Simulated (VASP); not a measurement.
# Band structures of WS₂ and WTe₂

WS₂ and WTe₂ in single layers of one structure, both from an r²SCAN calculation by VASP. They differ in one element alone, S and Te, which stand in one column of the periodic table. Each panel has its zero at its own valence-band top.

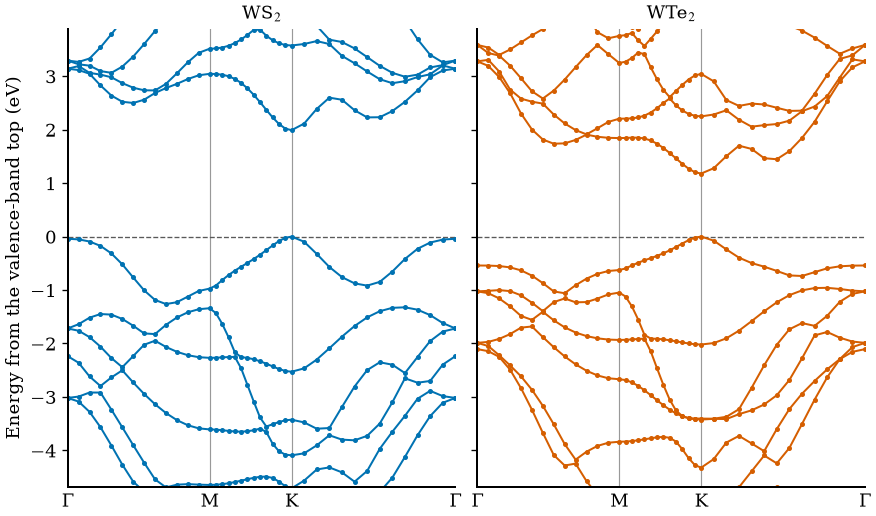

```
compound  a (Å)  gap on the path (eV)    kind  valence top  conduction bottom
     WS₂   3.17                  1.99  direct            K                  K
    WTe₂   3.54                  1.18  direct            K                  K
```

From WS₂ to WTe₂ the gap falls, from 1.99 to 1.18 eV. Both gaps are direct on this path. Spin–orbit coupling is left out, which matters most for the heaviest of them.

Wall times of the underlying runs (VASP, SCF and bands, r2SCAN+rVV10, 3 atoms, k-mesh 12×12×1, cutoff 350 eV), on shared hosts:

| formula | hardware | wall time |
| --- | --- | --- |
| WS2 | 4 MPI ranks of Intel Xeon Platinum 8488C (Sapphire Rapids) | 64 s |
| Te2W | 4 MPI ranks of AMD EPYC 9R45 (Zen 5) | 35 s |
